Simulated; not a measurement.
# Cl on the Ir(100) surface

Cl atoms on one face of an Ir(100) slab of four planes, one for every four atoms of the outermost plane. The atoms were relaxed with PBEsol. Deeper planes are drawn paler.

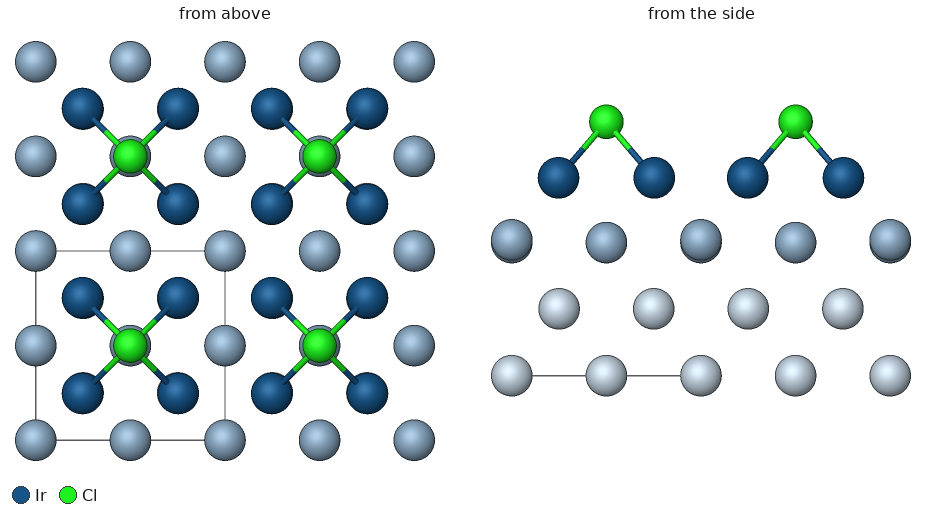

Each Cl sits in a hollow between four atoms, 1.61 Å above the outermost plane of Ir, with Cl–Ir distances of 2.52 Å. Whether another site would be lower in energy isn't told by this run.

The run (relaxation of atoms and DOS, PBEsol, Ir16Cl, 17 atoms, k-mesh 6×6×1, cutoff 420 eV) took 4.1 min on 4 threads of Arm Neoverse V2, shared host.
